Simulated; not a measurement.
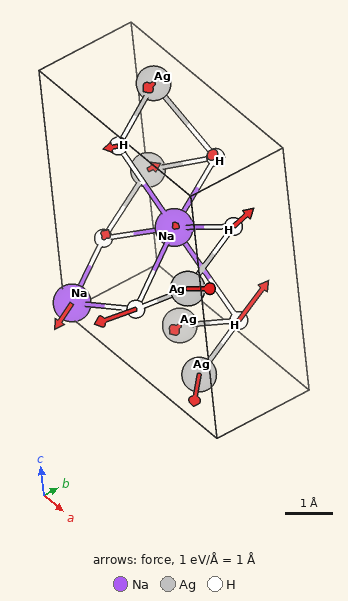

Starting geometry of crystalline NaAg$_{2}$H$_{3}$ (built on the NaPr2Se3-71 type type) with the computed forces as red arrows. A ball-and-stick model of the cell of the calculation, reduced to other axes, seen slightly off an axis. Lengths and directions refer to the drawn axes.

Case: shaken.

Computed with DFT, PBEsol, plane waves, PAW.

Input
```yaml
crystal:
  lattice:
    - [-1.4885089799, 2.5214777022, 4.5352416153]
    - [1.4712254421, -2.478217421, 4.5055060137]
    - [3.048663963, 4.9998819964, -9.0226105016]
  atoms:
    - { symbol: Na, position: [0.0103331052, 0.0801495578, 0.0485705181] }
    - { symbol: Ag, position: [0.6391870434, 0.6708186701, 0.0118911328] }
    - { symbol: Ag, position: [0.3237776967, 0.3416691871, -0.0061777601] }
    - { symbol: H, position: [0.4859234431, -0.0493990795, 0.2088351603] }
    - { symbol: H, position: [0.1852936893, 0.717965667, 0.246710491] }
    - { symbol: H, position: [0.8171759152, 0.2781668291, 0.241183462] }
    - { symbol: Na, position: [0.0150800343, 0.017876752, 0.5137831966] }
    - { symbol: Ag, position: [0.7040060781, 0.6518172563, 0.5053804511] }
    - { symbol: Ag, position: [0.3154756337, 0.2690859449, 0.4776769003] }
    - { symbol: H, position: [0.4992702433, 0.1015360118, 0.7911004663] }
    - { symbol: H, position: [0.2318969513, 0.6667338983, 0.7373710312] }
    - { symbol: H, position: [0.830842346, 0.3129778462, 0.7499806633] }
kpoints:
  mp_grid: { grid: [6, 6, 6] }
hamiltonian:
  xc: pbesol
scf:
  occupations: { method: fermi_dirac, width: 0.05 }
relax:
  f_tol: 0.01
  cell: {}
  max_steps: 120
output:
  write_density: true
  write_potential: true
  elf: true
  volumetric_format: npy
```

Question: Is this structure relaxed? If not, where do the atoms go?

Answer: It isn't relaxed: the largest force vector, on Ag9, is 1.51 eV/Å. The final displacements follow the starting forces only in part (cosine between the two patterns 0.39). The energy falls by 185 meV per atom in 12 accepted moves (13 points after the start). Largest force component: 1.3 eV/Å at the start, 0.00079 eV/Å at the end. Pressure: 1.46 GPa at the start and 0.02 GPa at the end. At 1 point the geometry stayed and the basis and grid were re-selected for the new cell (energy shift of 0.4 meV per atom at most each time). H4 moves most relative to the cell: 1.61 Å along [2 2 3]. By element the largest moves are H 1.61 Å, Na 0.63 Å, Ag 0.57 Å. The volume changes by +3.7 %, with a 5.348 → 5.449 Å (+1.9 %), b 5.398 → 5.450 Å (+1.0 %), c 5.884 → 5.770 Å (−1.9 %), α 105.1° → 102.2°, β 104.6° → 102.2°, γ 114.5° → 116.1°. Some distances before and after: Na1–H4 4.389 → 2.315 Å, Ag2–H4 1.736 → 3.636 Å, Ag3–H4 2.021 → 3.636 Å, Na7–H10 3.839 → 2.315 Å. New near contacts form: Ag2–H11 (2.48 → 1.83 Å), H5–Ag8 (2.78 → 1.83 Å), Na1–H4 (another periodic image) (4.39 → 2.31 Å), Na7–H10 (another periodic image) (3.84 → 2.31 Å). Near contacts open: Ag2–H4 (1.74 → 3.64 Å), Ag3–H4 (2.02 → 3.64 Å), Na1–H4 (2.36 → 3.51 Å), Na7–H10 (2.41 → 3.51 Å). Among the angles between lasting bonds that change: H6–Ag2–H10 174.7° → 108.0°, H4–Ag8–H12 169.6° → 108.0°, H5–Ag3–H10 167.0° → 108.0°. The space group (tolerance 0.01 Å) goes from P1 (No. 1) to Imm2 (No. 44).

Cost: the PBEsol relaxation behind this (12 atoms in its input) took 3 min (wall time) on one NVIDIA H100 GPU, with 2 threads of AMD EPYC 7R13 (Zen 3). The host was shared, and the program was a development build.
